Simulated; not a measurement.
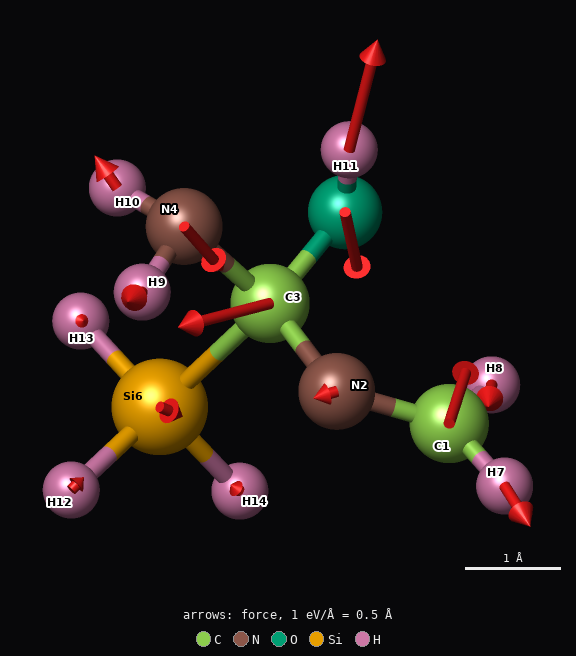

Starting geometry of C2H8N2OSi with the computed forces as red arrows. A ball-and-stick model, seen at a tilt.

The run was meant to prepare an end point of a later path (torsion) calculation, from a guessed geometry; whether the relaxed structure still is that end point isn't judged here.

Method: RKS B3LYP/6-31G.

The input:
```yaml
crystal:
  periodic: [false, false, false]
  atoms:
    - { symbol: C, position_ang: [-0.5215, -2.1383, -0.2185] }
    - { symbol: "N", position_ang: [0.392, -1.2819, 0.0001] }
    - { symbol: C, position_ang: [0.1096, 0.1166, -0.363] }
    - { symbol: "N", position_ang: [1.4943, 0.6648, -0.7695] }
    - { symbol: O, position_ang: [-0.6828, 0.3088, -1.4925] }
    - { symbol: Si, position_ang: [-0.4639, 1.0508, 1.2853] }
    - { symbol: H, position_ang: [-0.4181, -3.1603, 0.0081] }
    - { symbol: H, position_ang: [-1.5081, -1.7836, -0.6601] }
    - { symbol: H, position_ang: [2.1098, 0.3691, -0.0334] }
    - { symbol: H, position_ang: [1.3903, 1.6715, -0.7153] }
    - { symbol: H, position_ang: [-0.0422, 0.2426, -2.1723] }
    - { symbol: H, position_ang: [0.5787, 0.9028, 2.3801] }
    - { symbol: H, position_ang: [-0.6633, 2.5205, 0.999] }
    - { symbol: H, position_ang: [-1.7878, 0.4875, 1.7809] }
basis:
  gaussian: { orbitals: "6-31G" }
hamiltonian:
  xc: b3lyp
relax:
  f_tol: 0.015
  max_steps: 40
```

Launched with:
```bash
dft run input.yaml --threads 1 --pin off --max-ram 2048MiB --backend cpu --events-out ev --progress --plain --runs-dir out
```

> What follows when this structure is relaxed?

It isn't relaxed: the largest force vector, on H11, is 2.85 eV/Å. The final displacements have little in common with the starting forces (cosine between the two patterns 0.18). After 11 accepted moves (13 points after the start) the energy has fallen by 14.9 kcal/mol. Largest force component: 2.5 eV/Å at the start, 0.0055 eV/Å at the end. The line search rejected the trial steps at points 9, 12 of the run, counted from 0. H9 moves most after the best rigid fit: 0.51 Å. Largest moves by element: H 0.51 Å, O 0.29 Å, C 0.16 Å, N 0.15 Å, Si 0.11 Å. Near-neighbour distances that change, for instance: C3–N4 1.544 → 1.442 Å, C3–O5 1.393 → 1.462 Å, O5–H11 0.936 → 0.985 Å, C1–H8 1.138 → 1.092 Å. Bond angles that change, for instance: O5–C3–Si6 116.4° → 103.3°, C3–N4–H10 104.3° → 117.4°, C3–N4–H9 104.6° → 115.0°.

Time and hardware: the B3LYP/6-31G relaxation behind this (14 atoms in its input) needed 79 s (wall time) on one thread of Arm Neoverse V2, with a peak memory of 0.18 GiB. The host was shared with other jobs. The program was a development build.
